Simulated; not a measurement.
# Two runs on GeH4

System: GeH4, SMILES [GeH4].
Method of run 1: RKS wB97M-V/def2-SVP.

The geometry comes from this level: PBE0-D4/def2-TZVP. Text and figures count atoms from 1; the logs count them from 0 in places.

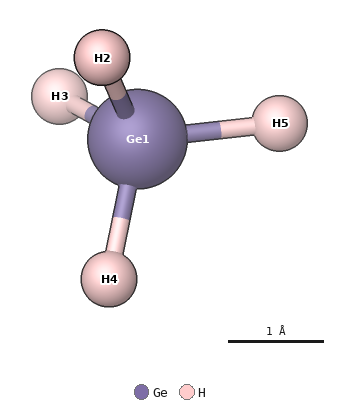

Figure 1. The structure (ball-and-stick view, seen at a tilt; atoms are numbered from 1 in the order of the input). Sticks mark near contacts.

## The input, run 1
```yaml
crystal:
  periodic: [false, false, false]
  atoms:
    - {symbol: Ge, position_ang: [0.000062, 0.000070, -0.000034]}
    - {symbol: H, position_ang: [1.148134, -0.756324, 0.680597]}
    - {symbol: H, position_ang: [-1.238820, -0.029976, 0.904175]}
    - {symbol: H, position_ang: [-0.329182, -0.669134, -1.340632]}
    - {symbol: H, position_ang: [0.419817, 1.455363, -0.244116]}
basis:
  gaussian: {orbitals: def2-SVP}
hamiltonian: {xc: {name: wB97M-V}}
output: {orbitals: {seedname: orbitals}}
```

Hardware: 2 CPU threads, shared host.

## Output (run 1)
```
Functional definition: wB97M-V
  parameter omega = 0.3/bohr
  parameter cx = 0.15
  parameter cx01 = 1.007
  parameter cx10 = 0.259
  parameter css00 = 0.443
  parameter css04 = -1.437
  parameter css10 = -4.535
  parameter css20 = -3.390
  parameter css43 = 4.278
  parameter cos00 = 1.000
  parameter cos10 = 1.358
  parameter cos20 = 2.924
  parameter cos21 = -8.812
  parameter cos60 = -1.390
  parameter cos61 = 9.142
  parameter b = 6.0
  parameter c = 0.01
  gx(w, u) = 1 - cx + cx01*u + cx10*w
  gss(w, u) = css00 + css04*u^4 + css10*w + css20*w^2 + css43*w^4*u^3
  gos(w, u) = cos00 + cos10*w + (cos20 + cos21*u)*w^2 + (cos60 + cos61*u)*w^6
  exchange = spin_sum(e_x_unif_sr(omega)*gx(b97_w, b97_u_x)) + cx*exact_x_sr(omega) + exact_x_lr(omega)
  correlation = spin_sum(e_c_pw_mod_same_spin*gss(b97_w, b97_u_same))
      + integral(e_c_pw_mod_opposite_spin*gos(b97_w_opposite, b97_u_opposite)) + vv10(b, c)
520 factors; integrals over basis functions are off by at most 1.4e-3 eV
162 factors; integrals over basis functions are off by at most 3.6e-6 eV
mean field evaluation 1: about -56571.8925 eV, gradient 1.3e1 eV
mean field evaluation 2: about -56571.9939 eV, gradient 1.1e1 eV
mean field evaluation 4: about -56572.0876 eV, gradient 5.6e-2 eV
mean field evaluation 8: about -56572.1067 eV, gradient 3.3e-3 eV
mean field -56572.10667907 eV, -2078.9865745046 hartree, gradient 8.5e-5 eV, S^2 0.000000; 0 other end points of the search recorded, 0 dependent functions left out
reference -56572.10671248 eV, -2078.9865757323 hartree; 18, 18 occupied and 34, 34 virtual orbitals, 520 factors
Total energy: -56572.10671248 eV, -2078.9865757323 hartree
```

For run 2 the input was changed thus:
```diff
-  gaussian: {orbitals: def2-SVP}
+  gaussian: {orbitals: "def2-QZVPP.json"}
```

What does this change do to the results?

The total energy of run 2 is 194.3 kcal/mol lower, which measures the change of settings and not a stability. The HOMO goes from −11.83 to −11.91 eV. The LUMO goes from 3.43 to 2.05 eV. The basis functions go from 52 to 209.

## Output (run 2)
```
Functional definition: wB97M-V
  parameter omega = 0.3/bohr
  parameter cx = 0.15
  parameter cx01 = 1.007
  parameter cx10 = 0.259
  parameter css00 = 0.443
  parameter css04 = -1.437
  parameter css10 = -4.535
  parameter css20 = -3.390
  parameter css43 = 4.278
  parameter cos00 = 1.000
  parameter cos10 = 1.358
  parameter cos20 = 2.924
  parameter cos21 = -8.812
  parameter cos60 = -1.390
  parameter cos61 = 9.142
  parameter b = 6.0
  parameter c = 0.01
  gx(w, u) = 1 - cx + cx01*u + cx10*w
  gss(w, u) = css00 + css04*u^4 + css10*w + css20*w^2 + css43*w^4*u^3
  gos(w, u) = cos00 + cos10*w + (cos20 + cos21*u)*w^2 + (cos60 + cos61*u)*w^6
  exchange = spin_sum(e_x_unif_sr(omega)*gx(b97_w, b97_u_x)) + cx*exact_x_sr(omega) + exact_x_lr(omega)
  correlation = spin_sum(e_c_pw_mod_same_spin*gss(b97_w, b97_u_same))
      + integral(e_c_pw_mod_opposite_spin*gos(b97_w_opposite, b97_u_opposite)) + vv10(b, c)
800 factors; their error is unknown
185 factors; integrals over basis functions are off by at most 9.1e-6 eV
mean field evaluation 1: about -56580.2348 eV, gradient 1.5e1 eV
mean field evaluation 2: about -56580.3544 eV, gradient 1.4e1 eV
mean field evaluation 4: about -56580.4520 eV, gradient 1.1e-1 eV
mean field evaluation 8: about -56580.5343 eV, gradient 3.7e-2 eV
mean field -56580.53433814 eV, -2079.2962852630 hartree, gradient 1.7e-5 eV, S^2 0.000000; 0 other end points of the search recorded, 0 dependent functions left out
reference -56580.53438951 eV, -2079.2962871510 hartree; 18, 18 occupied and 191, 191 virtual orbitals, 800 factors
Total energy: -56580.53438951 eV, -2079.2962871510 hartree
```

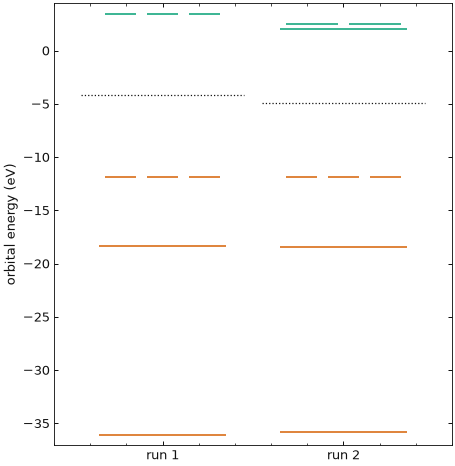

Figure 2. The five highest filled and three lowest empty orbital energies of the two runs; the dotted lines part filled from empty levels. The HOMO–LUMO gap is 15.27 eV in run 1 and 13.95 eV in run 2.

## The two runs side by side

| quantity | run 1 | run 2 |
| --- | --- | --- |
| outcome | converged | converged |
| total energy (hartree) | −2078.986576 | −2079.296287 |
| HOMO (eV) | −11.83 | −11.91 |
| LUMO (eV) | 3.43 | 2.05 |
| basis functions | 52 | 209 |
| wall time (shared host) | 1.6 s | 4.9 s |
